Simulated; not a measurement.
## Run report: AlH2Cl2, molecular dynamics (part 1 of 3)

System: AlH2Cl2, multiplicity 2.
Method: UKS PBE-D4/def2-SVP.

It belongs to a series of runs on one base structure; here: dynamics from the highest image of the converged band.

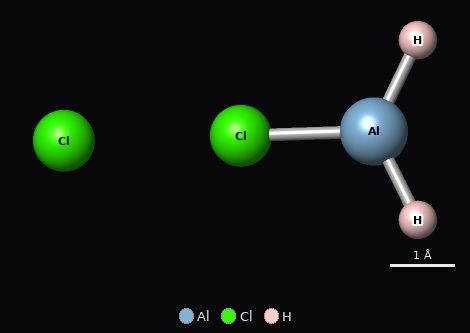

The starting structure (ball-and-stick view, seen at a tilt). Sticks mark near contacts.

## Input
```yaml
crystal:
  periodic: [false, false, false]
  atoms:
    - { symbol: Al, position_ang: [0.0, -0.039591, 0.011377] }
    - { symbol: Cl, position_ang: [0.0, 0.067522, 2.146446] }
    - { symbol: H, position_ang: [1.42337, -0.068116, -0.6924] }
    - { symbol: H, position_ang: [-1.42337, -0.068116, -0.6924] }
    - { symbol: Cl, position_ang: [0.0, 0.1083, 4.966977] }
magnetization:
  spin_polarized: true
  initial_magnetization: 1
basis:
  gaussian: { orbitals: def2-SVP }
hamiltonian:
  xc: pbe
  dispersion: d4
md:
  timestep: 0.5
  n_steps: 200
  ensemble: nve
  temperature: 300.0
  initial_velocities: maxwell_boltzmann
  seed: 4127
```

Hardware: 1 thread of Arm Neoverse V2, 24 GiB of memory available, shared host.

Launch command:
```bash
dft run input.yaml --threads 1 --pin off --max-ram 2048MiB --backend cpu --events-out ev --progress --plain --runs-dir out
```

## What the program printed
```
Engine: dft, aarch64-unknown-linux-gnu
Functional definition: PBE
  parameter kappa = 0.804
  parameter beta = 0.06672455060314922
  exchange = pbe_x(kappa = kappa, mu = beta*pi^2/3)
  correlation = pbe_c(beta = beta)
699 factors; their error is unknown
mean field evaluation 1: about -31649.2694 eV, gradient 1.1e1 eV
mean field evaluation 2: about -31649.7622 eV, gradient 8.3e0 eV
mean field evaluation 4: about -31650.2037 eV, gradient 5.6e-1 eV
mean field evaluation 8: about -31650.1660 eV, gradient 5.8e-2 eV
mean field evaluation 16: about -31650.1660 eV, gradient 2.5e-5 eV
mean field evaluation 32: about -31649.8574 eV, gradient 1.6e-1 eV
mean field evaluation 64: about -31644.2796 eV, gradient 1.6e1 eV
mean field -31650.16600917 eV, -1163.1221475840 hartree, gradient 1.2e-5 eV, S^2 0.751313; 8 other end points of the search recorded, 0 dependent functions left out
the calculation of the forces begins
reference -31650.16604716 eV, -1163.1221489800 hartree; 25, 24 occupied and 39, 40 virtual orbitals, 699 factors
md step     0: t =     0.00 fs  T =   300.0 K  F+E_penalty+E_count = -31650.25111585 eV  E_kin = 0.116334 eV  conserved = -31650.13478185 eV  (234 SCF iters)
these checks for a lower state are left out or cut short: starts, cluster_reference, orbital_swaps, neighbouring_geometries, increment
699 factors; their error is unknown
mean field -31650.16414735 eV, -1163.1220791633 hartree, gradient 8.0e-6 eV, S^2 0.751313; 0 other end points of the search recorded, 0 dependent functions left out
the calculation of the forces begins
reference -31650.16418534 eV, -1163.1220805594 hartree; 25, 24 occupied and 39, 40 virtual orbitals, 699 factors
md step     1: t =     0.50 fs  T =   295.2 K  F+E_penalty+E_count = -31650.24924649 eV  E_kin = 0.114482 eV  conserved = -31650.13476436 eV  (42 SCF iters)
[... from here on the SCF iterations and repeated set-up lines of each step are left out, up to the last step ...]
md step     2: t =     1.00 fs  T =   281.5 K  F+E_penalty+E_count = -31650.24389597 eV  E_kin = 0.109176 eV  conserved = -31650.13471951 eV  (42 SCF iters)
md step     3: t =     1.50 fs  T =   260.8 K  F+E_penalty+E_count = -31650.23576909 eV  E_kin = 0.101116 eV  conserved = -31650.13465324 eV  (42 SCF iters)
md step     4: t =     2.00 fs  T =   235.5 K  F+E_penalty+E_count = -31650.22591441 eV  E_kin = 0.091341 eV  conserved = -31650.13457369 eV  (43 SCF iters)
md step     5: t =     2.50 fs  T =   209.1 K  F+E_penalty+E_count = -31650.21558965 eV  E_kin = 0.081098 eV  conserved = -31650.13449142 eV  (36 SCF iters)
md step     6: t =     3.00 fs  T =   184.8 K  F+E_penalty+E_count = -31650.20609588 eV  E_kin = 0.071678 eV  conserved = -31650.13441756 eV  (36 SCF iters)
md step     7: t =     3.50 fs  T =   165.7 K  F+E_penalty+E_count = -31650.19860216 eV  E_kin = 0.064240 eV  conserved = -31650.13436197 eV  (33 SCF iters)
md step     8: t =     4.00 fs  T =   153.8 K  F+E_penalty+E_count = -31650.19398657 eV  E_kin = 0.059654 eV  conserved = -31650.13433244 eV  (32 SCF iters)
md step     9: t =     4.50 fs  T =   150.6 K  F+E_penalty+E_count = -31650.19271741 eV  E_kin = 0.058385 eV  conserved = -31650.13433226 eV  (34 SCF iters)
md step    10: t =     5.00 fs  T =   155.9 K  F+E_penalty+E_count = -31650.19479921 eV  E_kin = 0.060439 eV  conserved = -31650.13436027 eV  (33 SCF iters)
md step    11: t =     5.50 fs  T =   168.6 K  F+E_penalty+E_count = -31650.19978960 eV  E_kin = 0.065378 eV  conserved = -31650.13441118 eV  (32 SCF iters)
md step    12: t =     6.00 fs  T =   186.7 K  F+E_penalty+E_count = -31650.20688094 eV  E_kin = 0.072404 eV  conserved = -31650.13447690 eV  (35 SCF iters)
md step    13: t =     6.50 fs  T =   207.5 K  F+E_penalty+E_count = -31650.21502669 eV  E_kin = 0.080478 eV  conserved = -31650.13454824 eV  (32 SCF iters)
md step    14: t =     7.00 fs  T =   228.1 K  F+E_penalty+E_count = -31650.22308639 eV  E_kin = 0.088470 eV  conserved = -31650.13461638 eV  (40 SCF iters)
md step    15: t =     7.50 fs  T =   245.7 K  F+E_penalty+E_count = -31650.22996604 eV  E_kin = 0.095291 eV  conserved = -31650.13467461 eV  (41 SCF iters)
md step    16: t =     8.00 fs  T =   257.9 K  F+E_penalty+E_count = -31650.23473450 eV  E_kin = 0.100018 eV  conserved = -31650.13471692 eV  (40 SCF iters)
md step    17: t =     8.50 fs  T =   263.0 K  F+E_penalty+E_count = -31650.23671533 eV  E_kin = 0.101976 eV  conserved = -31650.13473979 eV  (40 SCF iters)
md step    18: t =     9.00 fs  T =   260.0 K  F+E_penalty+E_count = -31650.23554767 eV  E_kin = 0.100807 eV  conserved = -31650.13474103 eV  (40 SCF iters)
md step    19: t =     9.50 fs  T =   248.9 K  F+E_penalty+E_count = -31650.23122290 eV  E_kin = 0.096503 eV  conserved = -31650.13471981 eV  (40 SCF iters)
md step    20: t =    10.00 fs  T =   230.6 K  F+E_penalty+E_count = -31650.22409654 eV  E_kin = 0.089419 eV  conserved = -31650.13467713 eV  (40 SCF iters)
md step    21: t =    10.50 fs  T =   207.0 K  F+E_penalty+E_count = -31650.21487110 eV  E_kin = 0.080255 eV  conserved = -31650.13461587 eV  (40 SCF iters)
md step    22: t =    11.00 fs  T =   180.5 K  F+E_penalty+E_count = -31650.20454350 eV  E_kin = 0.070002 eV  conserved = -31650.13454184 eV  (40 SCF iters)
md step    23: t =    11.50 fs  T =   154.3 K  F+E_penalty+E_count = -31650.19430872 eV  E_kin = 0.059845 eV  conserved = -31650.13446360 eV  (32 SCF iters)
md step    24: t =    12.00 fs  T =   131.6 K  F+E_penalty+E_count = -31650.18542019 eV  E_kin = 0.051028 eV  conserved = -31650.13439215 eV  (32 SCF iters)
md step    25: t =    12.50 fs  T =   115.2 K  F+E_penalty+E_count = -31650.17901730 eV  E_kin = 0.044679 eV  conserved = -31650.13433874 eV  (33 SCF iters)
md step    26: t =    13.00 fs  T =   107.4 K  F+E_penalty+E_count = -31650.17594740 eV  E_kin = 0.041634 eV  conserved = -31650.13431304 eV  (33 SCF iters)
md step    27: t =    13.50 fs  T =   109.1 K  F+E_penalty+E_count = -31650.17661641 eV  E_kin = 0.042296 eV  conserved = -31650.13432055 eV  (33 SCF iters)
md step    28: t =    14.00 fs  T =   120.0 K  F+E_penalty+E_count = -31650.18090435 eV  E_kin = 0.046543 eV  conserved = -31650.13436103 eV  (32 SCF iters)
md step    29: t =    14.50 fs  T =   138.6 K  F+E_penalty+E_count = -31650.18816945 eV  E_kin = 0.053741 eV  conserved = -31650.13442858 eV  (32 SCF iters)
md step    30: t =    15.00 fs  T =   162.0 K  F+E_penalty+E_count = -31650.19734233 eV  E_kin = 0.062830 eV  conserved = -31650.13451253 eV  (32 SCF iters)
md step    31: t =    15.50 fs  T =   186.9 K  F+E_penalty+E_count = -31650.20709240 eV  E_kin = 0.072492 eV  conserved = -31650.13459993 eV  (34 SCF iters)
md step    32: t =    16.00 fs  T =   209.8 K  F+E_penalty+E_count = -31650.21603080 eV  E_kin = 0.081353 eV  conserved = -31650.13467804 eV  (40 SCF iters)
md step    33: t =    16.50 fs  T =   227.4 K  F+E_penalty+E_count = -31650.22291213 eV  E_kin = 0.088176 eV  conserved = -31650.13473603 eV  (40 SCF iters)
md step    34: t =    17.00 fs  T =   237.3 K  F+E_penalty+E_count = -31650.22680457 eV  E_kin = 0.092037 eV  conserved = -31650.13476715 eV  (40 SCF iters)
md step    35: t =    17.50 fs  T =   238.4 K  F+E_penalty+E_count = -31650.22720495 eV  E_kin = 0.092437 eV  conserved = -31650.13476758 eV  (40 SCF iters)
md step    36: t =    18.00 fs  T =   230.4 K  F+E_penalty+E_count = -31650.22409572 eV  E_kin = 0.089358 eV  conserved = -31650.13473808 eV  (40 SCF iters)
md step    37: t =    18.50 fs  T =   214.7 K  F+E_penalty+E_count = -31650.21793716 eV  E_kin = 0.083255 eV  conserved = -31650.13468254 eV  (40 SCF iters)
md step    38: t =    19.00 fs  T =   193.4 K  F+E_penalty+E_count = -31650.20960340 eV  E_kin = 0.074995 eV  conserved = -31650.13460871 eV  (40 SCF iters)
md step    39: t =    19.50 fs  T =   169.5 K  F+E_penalty+E_count = -31650.20026406 eV  E_kin = 0.065738 eV  conserved = -31650.13452588 eV  (33 SCF iters)
md step    40: t =    20.00 fs  T =   146.4 K  F+E_penalty+E_count = -31650.19122884 eV  E_kin = 0.056783 eV  conserved = -31650.13444563 eV  (32 SCF iters)
md step    41: t =    20.50 fs  T =   127.4 K  F+E_penalty+E_count = -31650.18376682 eV  E_kin = 0.049388 eV  conserved = -31650.13437926 eV  (32 SCF iters)
md step    42: t =    21.00 fs  T =   115.0 K  F+E_penalty+E_count = -31650.17892890 eV  E_kin = 0.044593 eV  conserved = -31650.13433591 eV  (31 SCF iters)
md step    43: t =    21.50 fs  T =   111.1 K  F+E_penalty+E_count = -31650.17740168 eV  E_kin = 0.043080 eV  conserved = -31650.13432129 eV  (31 SCF iters)
md step    44: t =    22.00 fs  T =   116.3 K  F+E_penalty+E_count = -31650.17941805 eV  E_kin = 0.045082 eV  conserved = -31650.13433637 eV  (32 SCF iters)
md step    45: t =    22.50 fs  T =   129.9 K  F+E_penalty+E_count = -31650.18474072 eV  E_kin = 0.050363 eV  conserved = -31650.13437749 eV  (32 SCF iters)
md step    46: t =    23.00 fs  T =   150.3 K  F+E_penalty+E_count = -31650.19271824 eV  E_kin = 0.058281 eV  conserved = -31650.13443743 eV  (32 SCF iters)
md step    47: t =    23.50 fs  T =   175.1 K  F+E_penalty+E_count = -31650.20239720 eV  E_kin = 0.067890 eV  conserved = -31650.13450709 eV  (31 SCF iters)
md step    48: t =    24.00 fs  T =   201.4 K  F+E_penalty+E_count = -31650.21266454 eV  E_kin = 0.078087 eV  conserved = -31650.13457704 eV  (34 SCF iters)
md step    49: t =    24.50 fs  T =   226.3 K  F+E_penalty+E_count = -31650.22239431 eV  E_kin = 0.087754 eV  conserved = -31650.13464009 eV  (40 SCF iters)
md step    50: t =    25.00 fs  T =   247.3 K  F+E_penalty+E_count = -31650.23057295 eV  E_kin = 0.095883 eV  conserved = -31650.13468979 eV  (40 SCF iters)
md step    51: t =    25.50 fs  T =   262.2 K  F+E_penalty+E_count = -31650.23639948 eV  E_kin = 0.101677 eV  conserved = -31650.13472219 eV  (40 SCF iters)
md step    52: t =    26.00 fs  T =   269.8 K  F+E_penalty+E_count = -31650.23935275 eV  E_kin = 0.104618 eV  conserved = -31650.13473472 eV  (40 SCF iters)
md step    53: t =    26.50 fs  T =   269.5 K  F+E_penalty+E_count = -31650.23923340 eV  E_kin = 0.104507 eV  conserved = -31650.13472643 eV  (40 SCF iters)
md step    54: t =    27.00 fs  T =   261.7 K  F+E_penalty+E_count = -31650.23618227 eV  E_kin = 0.101485 eV  conserved = -31650.13469741 eV  (40 SCF iters)
md step    55: t =    27.50 fs  T =   247.6 K  F+E_penalty+E_count = -31650.23067723 eV  E_kin = 0.096028 eV  conserved = -31650.13464910 eV  (40 SCF iters)
md step    56: t =    28.00 fs  T =   229.3 K  F+E_penalty+E_count = -31650.22350382 eV  E_kin = 0.088918 eV  conserved = -31650.13458569 eV  (40 SCF iters)
md step    57: t =    28.50 fs  T =   209.3 K  F+E_penalty+E_count = -31650.21568912 eV  E_kin = 0.081176 eV  conserved = -31650.13451319 eV  (34 SCF iters)
md step    58: t =    29.00 fs  T =   190.7 K  F+E_penalty+E_count = -31650.20839774 eV  E_kin = 0.073957 eV  conserved = -31650.13444061 eV  (31 SCF iters)
md step    59: t =    29.50 fs  T =   176.4 K  F+E_penalty+E_count = -31650.20278797 eV  E_kin = 0.068409 eV  conserved = -31650.13437849 eV  (31 SCF iters)
md step    60: t =    30.00 fs  T =   168.9 K  F+E_penalty+E_count = -31650.19984513 eV  E_kin = 0.065508 eV  conserved = -31650.13433731 eV  (33 SCF iters)
md step    61: t =    30.50 fs  T =   169.9 K  F+E_penalty+E_count = -31650.20021870 eV  E_kin = 0.065894 eV  conserved = -31650.13432512 eV  (31 SCF iters)
md step    62: t =    31.00 fs  T =   179.9 K  F+E_penalty+E_count = -31650.20409833 eV  E_kin = 0.069753 eV  conserved = -31650.13434551 eV  (32 SCF iters)
md step    63: t =    31.50 fs  T =   198.0 K  F+E_penalty+E_count = -31650.21115972 eV  E_kin = 0.076763 eV  conserved = -31650.13439635 eV  (31 SCF iters)
md step    64: t =    32.00 fs  T =   222.1 K  F+E_penalty+E_count = -31650.22059801 eV  E_kin = 0.086128 eV  conserved = -31650.13447025 eV  (31 SCF iters)
md step    65: t =    32.50 fs  T =   249.3 K  F+E_penalty+E_count = -31650.23124419 eV  E_kin = 0.096688 eV  conserved = -31650.13455603 eV  (31 SCF iters)
md step    66: t =    33.00 fs  T =   276.2 K  F+E_penalty+E_count = -31650.24174153 eV  E_kin = 0.107101 eV  conserved = -31650.13464074 eV  (40 SCF iters)
md step    67: t =    33.50 fs  T =   299.2 K  F+E_penalty+E_count = -31650.25074761 eV  E_kin = 0.116036 eV  conserved = -31650.13471203 eV  (40 SCF iters)
md step    68: t =    34.00 fs  T =   315.6 K  F+E_penalty+E_count = -31650.25712680 eV  E_kin = 0.122366 eV  conserved = -31650.13476083 eV  (40 SCF iters)
md step    69: t =    34.50 fs  T =   323.2 K  F+E_penalty+E_count = -31650.26010175 eV  E_kin = 0.125321 eV  conserved = -31650.13478064 eV  (39 SCF iters)
md step    70: t =    35.00 fs  T =   321.3 K  F+E_penalty+E_count = -31650.25935264 eV  E_kin = 0.124583 eV  conserved = -31650.13476943 eV  (40 SCF iters)
md step    71: t =    35.50 fs  T =   310.3 K  F+E_penalty+E_count = -31650.25505136 eV  E_kin = 0.120322 eV  conserved = -31650.13472893 eV  (41 SCF iters)
md step    72: t =    36.00 fs  T =   291.8 K  F+E_penalty+E_count = -31650.24783387 eV  E_kin = 0.113169 eV  conserved = -31650.13466487 eV  (41 SCF iters)
md step    73: t =    36.50 fs  T =   268.5 K  F+E_penalty+E_count = -31650.23871218 eV  E_kin = 0.104126 eV  conserved = -31650.13458577 eV  (40 SCF iters)
md step    74: t =    37.00 fs  T =   243.5 K  F+E_penalty+E_count = -31650.22893727 eV  E_kin = 0.094435 eV  conserved = -31650.13450234 eV  (32 SCF iters)
md step    75: t =    37.50 fs  T =   220.2 K  F+E_penalty+E_count = -31650.21982678 eV  E_kin = 0.085400 eV  conserved = -31650.13442647 eV  (31 SCF iters)
md step    76: t =    38.00 fs  T =   201.7 K  F+E_penalty+E_count = -31650.21257920 eV  E_kin = 0.078210 eV  conserved = -31650.13436899 eV  (31 SCF iters)
md step    77: t =    38.50 fs  T =   190.2 K  F+E_penalty+E_count = -31650.20810449 eV  E_kin = 0.073767 eV  conserved = -31650.13433762 eV  (32 SCF iters)
md step    78: t =    39.00 fs  T =   187.1 K  F+E_penalty+E_count = -31650.20690068 eV  E_kin = 0.072565 eV  conserved = -31650.13433592 eV  (33 SCF iters)
md step    79: t =    39.50 fs  T =   192.5 K  F+E_penalty+E_count = -31650.20899787 eV  E_kin = 0.074635 eV  conserved = -31650.13436249 eV  (33 SCF iters)
md step    80: t =    40.00 fs  T =   205.2 K  F+E_penalty+E_count = -31650.21397832 eV  E_kin = 0.079567 eV  conserved = -31650.13441172 eV  (32 SCF iters)
md step    81: t =    40.50 fs  T =   223.3 K  F+E_penalty+E_count = -31650.22106294 eV  E_kin = 0.086588 eV  conserved = -31650.13447522 eV  (32 SCF iters)
md step    82: t =    41.00 fs  T =   244.2 K  F+E_penalty+E_count = -31650.22924169 eV  E_kin = 0.094698 eV  conserved = -31650.13454375 eV  (35 SCF iters)
md step    83: t =    41.50 fs  T =   265.1 K  F+E_penalty+E_count = -31650.23741894 eV  E_kin = 0.102810 eV  conserved = -31650.13460856 eV  (35 SCF iters)
md step    84: t =    42.00 fs  T =   283.4 K  F+E_penalty+E_count = -31650.24455013 eV  E_kin = 0.109887 eV  conserved = -31650.13466359 eV  (43 SCF iters)
md step    85: t =    42.50 fs  T =   296.7 K  F+E_penalty+E_count = -31650.24974942 eV  E_kin = 0.115046 eV  conserved = -31650.13470371 eV  (43 SCF iters)
md step    86: t =    43.00 fs  T =   303.4 K  F+E_penalty+E_count = -31650.25236979 eV  E_kin = 0.117644 eV  conserved = -31650.13472609 eV  (43 SCF iters)
md step    87: t =    43.50 fs  T =   302.6 K  F+E_penalty+E_count = -31650.25205254 eV  E_kin = 0.117323 eV  conserved = -31650.13472910 eV  (43 SCF iters)
md step    88: t =    44.00 fs  T =   294.1 K  F+E_penalty+E_count = -31650.24875517 eV  E_kin = 0.114043 eV  conserved = -31650.13471217 eV  (43 SCF iters)
md step    89: t =    44.50 fs  T =   278.7 K  F+E_penalty+E_count = -31650.24276044 eV  E_kin = 0.108085 eV  conserved = -31650.13467582 eV  (43 SCF iters)
md step    90: t =    45.00 fs  T =   258.0 K  F+E_penalty+E_count = -31650.23466536 eV  E_kin = 0.100043 eV  conserved = -31650.13462208 eV  (42 SCF iters)
md step    91: t =    45.50 fs  T =   234.1 K  F+E_penalty+E_count = -31650.22534416 eV  E_kin = 0.090788 eV  conserved = -31650.13455573 eV  (42 SCF iters)
md step    92: t =    46.00 fs  T =   209.9 K  F+E_penalty+E_count = -31650.21587349 eV  E_kin = 0.081390 eV  conserved = -31650.13448303 eV  (31 SCF iters)
md step    93: t =    46.50 fs  T =   188.3 K  F+E_penalty+E_count = -31650.20742147 eV  E_kin = 0.073008 eV  conserved = -31650.13441341 eV  (32 SCF iters)
md step    94: t =    47.00 fs  T =   172.1 K  F+E_penalty+E_count = -31650.20109864 eV  E_kin = 0.066741 eV  conserved = -31650.13435745 eV  (34 SCF iters)
md step    95: t =    47.50 fs  T =   163.7 K  F+E_penalty+E_count = -31650.19779269 eV  E_kin = 0.063468 eV  conserved = -31650.13432495 eV  (35 SCF iters)
md step    96: t =    48.00 fs  T =   164.3 K  F+E_penalty+E_count = -31650.19801608 eV  E_kin = 0.063693 eV  conserved = -31650.13432278 eV  (34 SCF iters)
md step    97: t =    48.50 fs  T =   173.9 K  F+E_penalty+E_count = -31650.20180075 eV  E_kin = 0.067448 eV  conserved = -31650.13435285 eV  (32 SCF iters)
md step    98: t =    49.00 fs  T =   191.5 K  F+E_penalty+E_count = -31650.20866891 eV  E_kin = 0.074257 eV  conserved = -31650.13441163 eV  (32 SCF iters)
md step    99: t =    49.50 fs  T =   214.6 K  F+E_penalty+E_count = -31650.21769083 eV  E_kin = 0.083200 eV  conserved = -31650.13449038 eV  (32 SCF iters)
md step   100: t =    50.00 fs  T =   239.9 K  F+E_penalty+E_count = -31650.22762170 eV  E_kin = 0.093045 eV  conserved = -31650.13457703 eV  (32 SCF iters)
md step   101: t =    50.50 fs  T =   264.1 K  F+E_penalty+E_count = -31650.23709005 eV  E_kin = 0.102432 eV  conserved = -31650.13465853 eV  (42 SCF iters)
md step   102: t =    51.00 fs  T =   283.9 K  F+E_penalty+E_count = -31650.24480234 eV  E_kin = 0.110079 eV  conserved = -31650.13472315 eV  (42 SCF iters)
md step   103: t =    51.50 fs  T =   296.5 K  F+E_penalty+E_count = -31650.24972898 eV  E_kin = 0.114967 eV  conserved = -31650.13476241 eV  (43 SCF iters)
md step   104: t =    52.00 fs  T =   300.4 K  F+E_penalty+E_count = -31650.25124456 eV  E_kin = 0.116474 eV  conserved = -31650.13477098 eV  (42 SCF iters)
md step   105: t =    52.50 fs  T =   295.2 K  F+E_penalty+E_count = -31650.24920987 eV  E_kin = 0.114462 eV  conserved = -31650.13474789 eV  (42 SCF iters)
md step   106: t =    53.00 fs  T =   281.8 K  F+E_penalty+E_count = -31650.24398659 eV  E_kin = 0.109290 eV  conserved = -31650.13469660 eV  (42 SCF iters)
md step   107: t =    53.50 fs  T =   262.4 K  F+E_penalty+E_count = -31650.23638485 eV  E_kin = 0.101761 eV  conserved = -31650.13462397 eV  (42 SCF iters)
md step   108: t =    54.00 fs  T =   239.9 K  F+E_penalty+E_count = -31650.22755139 eV  E_kin = 0.093011 eV  conserved = -31650.13454024 eV  (43 SCF iters)
```

The PBE-D4/def2-SVP dynamics run behind this (5 atoms in its input) needed 8 min of wall time on one thread of Arm Neoverse V2. The machine was shared, so the time is rough. The program was a development build.
